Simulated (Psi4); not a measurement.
CO2: single-point calculation

The run: single-point calculation of CO2, SMILES O=C=O. Method and program: BP86/def2-TZVPD, RKS (Psi4 1.11).

The geometry comes from this level: PBE0-D4/def2-TZVP.

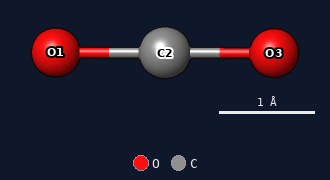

*The structure as given in the input (ball-and-stick view, seen on its broad side; atoms are numbered from 1 in the order of the input).*

The input (co2.py):
```python
import psi4

psi4.set_memory('1600 MB')
psi4.set_num_threads(1)
psi4.set_output_file('psi4.out', False)

mol = psi4.geometry("""
O      0.371620    -1.091900     0.088230
C      0.000120     0.000050     0.000070
O     -0.371750     1.091850    -0.088290
symmetry c1
""")

psi4.set_options(dict(puream=True, scf_type='pk', dft_radial_points=99, dft_spherical_points=590, d_convergence=1e-05, e_convergence=1e-05))

energy_value = psi4.energy("bp86/def2-TZVPD", molecule=mol)
print(f'total energy {energy_value:.8f} hartree = {energy_value * 27.211386:.5f} eV')
for k, v in sorted(psi4.core.scalar_variables().items()):
    print(f'{k:45s} {v:18.10f}')
```

Machine: 1 thread of Intel Xeon (Sapphire Rapids), 16 GiB of memory available, shared host.

Launched with:
```bash
python co2.py
```

Output:
```
Psi4 1.11 release

   => Loading Basis Set <=

    Name: DEF2-TZVPD
    Role: ORBITAL
    Keyword: BASIS

         ---------------------------------------------------------
                                   SCF
                              RKS Reference
                        1 Threads,   1525 MiB Core
         ---------------------------------------------------------

  ==> Geometry <==

    Molecular point group: c1
    Full point group: Cs

    Geometry (in Angstrom), charge = 0, multiplicity = 1:

       Center              X                  Y                   Z               Mass
    ------------   -----------------  -----------------  -----------------  -----------------
         O            0.371593221477    -1.095468580787     0.000000000000    15.994914619570
         C            0.000152866539     0.000054719205     0.000000000000    12.000000000000
         O           -0.371707907833     1.095427528335    -0.000000000000    15.994914619570

  Running in c1 symmetry.

  Rotational constants: A = 38762430.68231  B =      0.39381  C =      0.39381 [cm^-1]
  Rotational constants: A = 1162068437230.39844  B =  11806.10880  C =  11806.10868 [MHz]
  Nuclear repulsion =   58.554711849314685

  Charge       = 0
  Multiplicity = 1
  Electrons    = 22
  Nalpha       = 11
  Nbeta        = 11

  ==> Algorithm <==

  SCF Algorithm Type is PK.
  DIIS enabled.
  MOM disabled.
  Fractional occupation disabled.
  Guess Type is SAD.
  Energy threshold   = 1.00e-05
  Density threshold  = 1.00e-05
  Integral threshold = 1.00e-12

  ==> Primary Basis <==

  Basis Set: DEF2-TZVPD
    Blend: DEF2-TZVPD
    Number of shells: 41
    Number of basis functions: 117
    Number of Cartesian functions: 135
    Spherical Harmonics?: true
    Max angular momentum: 3

  ==> DFT Potential <==

   => LibXC <=

    Version 7.1.2

   => Composite Functional: BP86 <=

    BP86 GGA Exchange-Correlation Functional

    Deriv               =              1
    GGA                 =           TRUE
    Meta                =          FALSE

    Exchange Hybrid     =          FALSE
    MP2 Hybrid          =          FALSE

   => Exchange Functionals <=

    1.0000     XC_GGA_X_B88

   => Correlation Functionals <=

    1.0000     XC_GGA_C_P86

   => LibXC Density Thresholds  <==

    XC_GGA_C_P86:  1.00E-15
    XC_GGA_X_B88:  1.00E-15

   => Molecular Quadrature <=

    Radial Scheme          =       TREUTLER
    Pruning Scheme         =           NONE
    Nuclear Scheme         =       TREUTLER

    Blocking Scheme        =         OCTREE
    BS radius alpha        =              1
    Pruning alpha          =              1
    Radial Points          =             99
    Spherical Points       =            590
    Total Points           =         171617
    Total Blocks           =           1327
    Max Points             =            256
    Max Functions          =            115
    Weights Tolerance      =       1.00E-15

  ==> Integral Setup <==

  Using in-core PK algorithm.
   Calculation information:
      Number of atoms:                   3
      Number of AO shells:              41
      Number of primitives:             68
      Number of atomic orbitals:       135
      Number of basis functions:       117

      Integral cutoff                 1.00e-12
      Number of threads:                 1

  Performing in-core PK
  Using 47658312 doubles for integral storage.
  We computed 360071 shell quartets total.
  Whereas there are 371091 unique shell quartets.

  ==> DiskJK: Disk-Based J/K Matrices <==

    J tasked:                  Yes
    K tasked:                   No
    wK tasked:                  No
    Memory [MiB]:             1029
    Schwarz Cutoff:          1E-12

  Cached 20.0% of DFT collocation blocks in 0.098 [GiB].

  Minimum eigenvalue in the overlap matrix is 9.8911934824E-05.
  Reciprocal condition number of the overlap matrix is 1.3307000514E-05.
    Using symmetric orthogonalization.

  ==> Pre-Iterations <==

  SCF Guess: Superposition of Atomic Densities via on-the-fly atomic UHF (no occupation information).

   -------------------------
    Irrep   Nso     Nmo
   -------------------------
     A        117     117
   -------------------------
    Total     117     117
   -------------------------

  ==> Iterations <==

                        Total Energy        Delta E     RMS |[F,P]|

   @RKS iter SAD:  -188.32006804862726   -1.88320e+02   0.00000e+00
   @RKS iter   1:  -188.50048188011871   -1.80414e-01   6.28722e-03 ADIIS/DIIS
   @RKS iter   2:  -188.17684490382948    3.23637e-01   1.02609e-02 ADIIS/DIIS
   @RKS iter   3:  -188.65824844643740   -4.81404e-01   1.82078e-03 ADIIS/DIIS
   @RKS iter   4:  -188.67626990827932   -1.80215e-02   2.08977e-04 ADIIS/DIIS
   @RKS iter   5:  -188.67653316245188   -2.63254e-04   1.72075e-05 DIIS
   @RKS iter   6:  -188.67653439526873   -1.23282e-06   2.41790e-06 DIIS
  Energy and wave function converged.

  ==> Post-Iterations <==

   Electrons on quadrature grid:
      Ntotal   =   22.0000000366 ; deviation = 3.660e-08

    Orbital Energies [Eh]
    ---------------------

    Doubly Occupied:

       1A    -18.850558     2A    -18.850437     3A    -10.071759
       4A     -1.078364     5A     -1.041694     6A     -0.509190
       7A     -0.473496     8A     -0.473496     9A     -0.469925
      10A     -0.337360    11A     -0.337360

    Virtual:

      12A     -0.028060    13A     -0.011385    14A     -0.011385
      15A      0.049427    16A      0.053493    17A      0.053493
      18A      0.072349    19A      0.097087    20A      0.097087
      21A      0.110680    22A      0.176751    23A      0.176751
      24A      0.183147    25A      0.245906    26A      0.286880
      27A      0.286880    28A      0.320626    29A      0.332008
      30A      0.332008    31A      0.360016    32A      0.392271
      33A      0.392271    34A      0.452249    35A      0.452249
      36A      0.463967    37A      0.504515    38A      0.504515
      39A      0.514810    40A      0.514810    41A      0.525170
      42A      0.644353    43A      0.764683    44A      0.795823
      45A      0.795823    46A      0.799646    47A      0.829634
      48A      0.829634    49A      0.849812    50A      0.849812
      51A      0.884618    52A      1.028484    53A      1.113873
      54A      1.113873    55A      1.116396    56A      1.538859
      57A      1.538859    58A      1.540429    59A      1.540429
      60A      1.711073    61A      1.731784    62A      1.737340
      63A      1.737340    64A      1.829510    65A      1.829510
      66A      1.983919    67A      2.242780    68A      2.315075
      69A      2.315075    70A      2.440615    71A      2.502856
      72A      2.502856    73A      2.727176    74A      2.727176
      75A      2.830895    76A      2.830895    77A      2.834255
      78A      2.834255    79A      2.903305    80A      2.903305
      81A      3.077391    82A      3.187516    83A      3.313677
      84A      3.313678    85A      3.544107    86A      3.585271
      87A      3.753410    88A      3.753411    89A      4.763562
      90A      4.942197    91A      4.942197    92A      5.012830
      93A      5.012830    94A      5.091990    95A      5.091990
      96A      5.113397    97A      5.702483    98A      5.702483
      99A      5.917703   100A      6.024872   101A      6.024872
     102A      6.257859   103A      6.257859   104A      6.282398
     105A      6.282398   106A      6.342079   107A      6.342079
     108A      6.709918   109A      6.709919   110A      6.794658
     111A      6.970736   112A      6.970736   113A      7.337807
     114A      7.630306   115A     23.973641   116A     43.586768
     117A     43.905593

    Final Occupation by Irrep:
              A
    DOCC [    11 ]
    NA   [    11 ]
    NB   [    11 ]

  @RKS Final Energy:  -188.67653439526873

   => Energetics <=

    Nuclear Repulsion Energy =             58.5547118493146854
    One-Electron Energy =                -373.2887292278037421
    Two-Electron Energy =                 148.6419424953180055
    DFT Exchange-Correlation Energy =     -22.5844595120976663
    Empirical Dispersion Energy =           0.0000000000000000
    VV10 Nonlocal Energy =                  0.0000000000000000
    Total Energy =                       -188.6765343952687317

Computation Completed

Properties will be evaluated at   0.000000,   0.000000,   0.000000 [a0]

Properties computed using the SCF density matrix

 Multipole Moments:

 ------------------------------------------------------------------------------------
     Multipole            Electronic (a.u.)      Nuclear  (a.u.)        Total (a.u.)
 ------------------------------------------------------------------------------------

 L = 1.  Multiply by 2.5417464519 to convert [e a0] to [Debye]
 Dipole X            :         -0.0000555           -0.0000006           -0.0000561
 Dipole Y            :          0.0007525           -0.0000002            0.0007523
 Dipole Z            :          0.0000000           -0.0000000            0.0000000
 Magnitude           :                                                    0.0007544

 ------------------------------------------------------------------------------------

	total time  =          7 seconds =       0.12 minutes
```

Standard output:
```
total energy -188.67653440 hartree = -5134.15001 eV
CURRENT ENERGY                                   -188.6765343953
CURRENT REFERENCE ENERGY                         -188.6765343953
DD SOLVATION ENERGY                                 0.0000000000
DFT FUNCTIONAL TOTAL ENERGY                      -188.6765343953
DFT TOTAL ENERGY                                 -188.6765343953
DFT VV10 ENERGY                                     0.0000000000
DFT XC ENERGY                                     -22.5844595121
GRID ELECTRONS ALPHA                               11.0000000183
GRID ELECTRONS BETA                                11.0000000183
GRID ELECTRONS TOTAL                               22.0000000366
NUCLEAR REPULSION ENERGY                           58.5547118493
ONE-ELECTRON ENERGY                              -373.2887292278
PCM POLARIZATION ENERGY                             0.0000000000
PE ENERGY                                           0.0000000000
SCF ITERATION ENERGY                             -188.6765343953
SCF ITERATIONS                                      6.0000000000
SCF TOTAL ENERGY                                 -188.6765343953
TWO-ELECTRON ENERGY                               148.6419424953
XC GRID RADIAL POINTS                              99.0000000000
XC GRID SPHERICAL POINTS                          590.0000000000
XC GRID TOTAL POINTS                           171617.0000000000
```

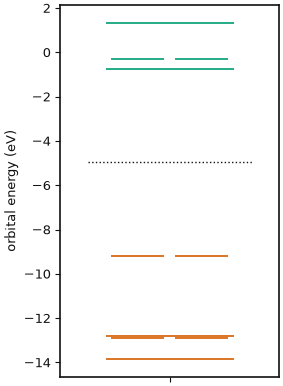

*Orbital energies near the frontier; the dotted line parts filled from empty levels, and levels within 0.02 eV of each other stand side by side.*

Highest filled −9.18 eV, lowest empty −0.76 eV, 8.42 eV apart.

Results in brief:

- outcome: converged
- total energy: −188.676534 hartree
- basis functions: 117
- HOMO: −9.18 eV
- LUMO: −0.76 eV
- dipole moment: 0.00 D
- wall time: 8.7 s
- peak memory: 0.67 GiB
